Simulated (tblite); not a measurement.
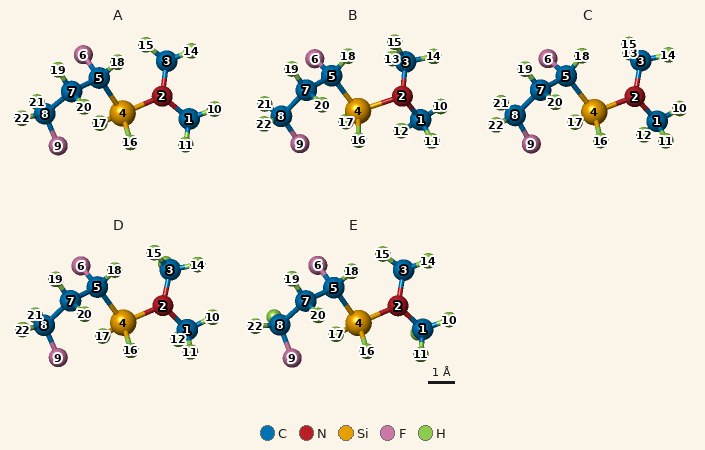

5 geometries from one relaxation of C5H13F2NSi, in shuffled order. The picture is a ball-and-stick view, seen at a tilt.

Method: GFN2-xTB geometry optimisation, gas phase (tblite). 

Put them in the order of the run, from the start to the converged end.

B, C, D, E, A. They are steps 0, 13, 36, 49, 129, at +0.948 eV, +0.205 eV, +0.094 eV, +0.029 eV relative to the last. The energy falls by 0.948 eV in 129 geometry steps. The atom that moves furthest after the best rigid fit is H12 (1.03 Å). By element the largest moves are H 1.03 Å, N 0.45 Å, F 0.44 Å, C 0.37 Å, Si 0.11 Å. Near-neighbour distances that change, for instance: N2–Si4 1.803 → 1.718 Å, Si4–C5 1.854 → 1.924 Å, C7–H20 1.135 → 1.090 Å, C5–C7 1.487 → 1.521 Å. Bond angles that change, for instance: C1–N2–Si4 106.6° → 119.4°, C3–N2–Si4 112.7° → 123.3°, F9–C8–H22 113.2° → 106.4°. The run took 3.4 s on 1 thread of Intel(R) Xeon(R) Processor @ 2.50GHz, on a shared host.
